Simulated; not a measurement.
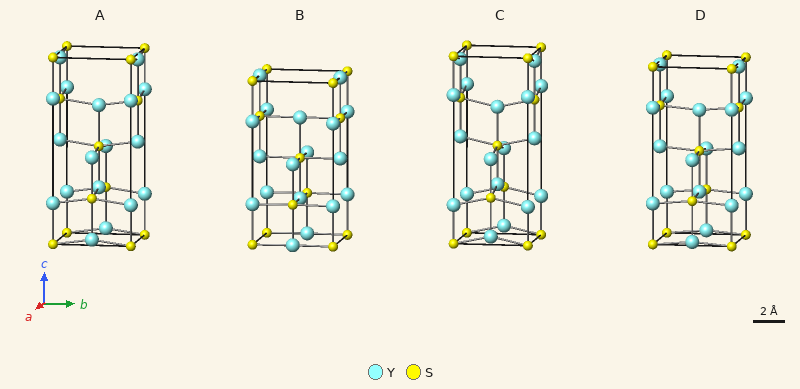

4 geometries from one relaxation of crystalline Y₂S (built on the anatase_141 type) (coarse preliminary run), in shuffled order. Style: ball-and-stick. Shown: the conventional cell (2 times the calculation's cell), slightly off an axis. Lengths and directions refer to the drawn axes.

Case: anti-anatase type (I4_1/amd, No. 141).

Level of theory: DFT PBE, scalar-relativistic, plane waves, PAW. Settings: plane-wave cutoff 420 eV; k-point mesh 6 × 6 × 6; occupations gaussian; smearing width 0.1 eV; no spin polarisation; cell and atoms relaxed; force threshold 0.04 eV/Å; at most 70 steps.

Put them in the order of the run, from the start to the converged end.

Answer. C, A, D, B. They are steps 0, 1, 2, 6, at +391 meV per atom, +138 meV per atom, +52.5 meV per atom relative to the last. The largest moves relative to the cell, 0.44 Å, are those of Y atoms. S stays in place. Cell: a = b 4.984 → 5.409 Å (+8.5 %), c 12.528 → 10.939 Å (−12.7 %). Volume +2.8 %. Among the contacts that change: Y–Y 3.224 → 3.801 Å, S–Y 2.551 → 2.705 Å, S–Y 2.588 → 2.703 Å. Among the angles between lasting bonds that change: S–Y–S 155.4° → 178.7°, Y–S–Y 155.4° → 178.7°, S–Y–S 102.3° → 90.7°. The space group stays I4_1/amd (No. 141). After 5 accepted moves (6 points after the start) the energy has fallen by 391 meV per atom. Largest force component: 1.7 eV/Å at the start, 0.0014 eV/Å at the end. Pressure: 11.42 GPa at the start and −0.02 GPa at the end. The SCF was repeated once at an unchanged geometry on a basis and grid sized afresh for the cell, which shifted the energy by 0.1 meV per atom at most. Cost: 85 s on 1 thread of Arm Neoverse V1, on a shared host, peak memory 0.46 GiB.
